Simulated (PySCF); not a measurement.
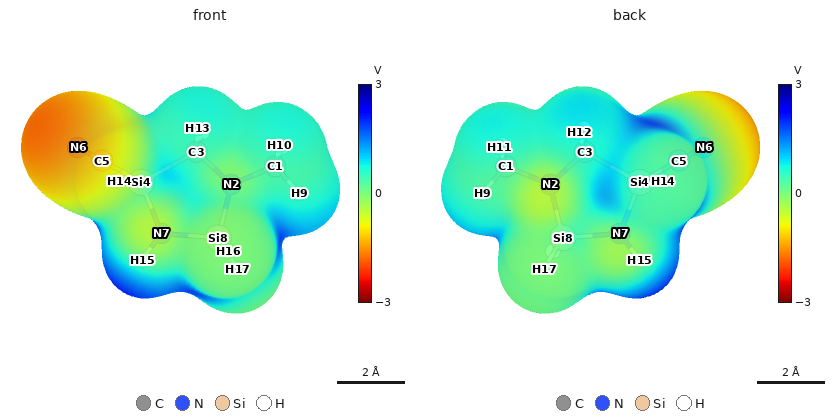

Figure 1: C3H9N3Si2. The molecular electrostatic potential painted on the density surface at 0.002 e/bohr³, seen from the front and from behind; the colour scale runs from red (negative) to blue (positive).

Geometry: GFN2-xTB.

Computed with PBE0/pcSseg-1, SCF density, gas phase, non-relativistic in PySCF 2.14.0.

```yaml
atoms:
  - { symbol: C, position_ang: [2.3531, 0.1052, 0.2597] }
  - { symbol: N, position_ang: [0.9731, -0.0487, -0.1080] }
  - { symbol: C, position_ang: [0.1231, 1.0626, 0.2598] }
  - { symbol: Si, position_ang: [-1.6446, 0.6713, -0.3275] }
  - { symbol: C, position_ang: [-2.8555, 0.8169, 1.0938] }
  - { symbol: N, position_ang: [-3.6132, 0.9086, 1.9481] }
  - { symbol: N, position_ang: [-1.3653, -0.9696, -0.7351] }
  - { symbol: Si, position_ang: [0.2785, -1.5320, -0.5953] }
  - { symbol: H, position_ang: [2.9158, -0.7611, -0.0796] }
  - { symbol: H, position_ang: [2.4753, 0.1964, 1.3465] }
  - { symbol: H, position_ang: [2.7760, 1.0037, -0.2030] }
  - { symbol: H, position_ang: [0.5076, 1.9773, -0.2068] }
  - { symbol: H, position_ang: [0.1658, 1.2308, 1.3452] }
  - { symbol: H, position_ang: [-2.1495, 1.5066, -1.4219] }
  - { symbol: H, position_ang: [-2.0841, -1.5835, -1.0702] }
  - { symbol: H, position_ang: [0.3314, -2.6262, 0.3838] }
  - { symbol: H, position_ang: [0.8055, -1.9463, -1.8994] }
```

Where is the surface potential most negative and most positive?

The most negative region (about −1.8 V) lies over N6, the most positive (about +2.0 V) over H15. N6 is a likely acceptor of a hydrogen bond.

Cost: the PBE0/pcSseg-1 NMR shielding run behind this (17 atoms in its input) took 71 s on one thread of Arm Neoverse N1, with a peak memory of 0.86 GiB. The host was shared with other jobs.
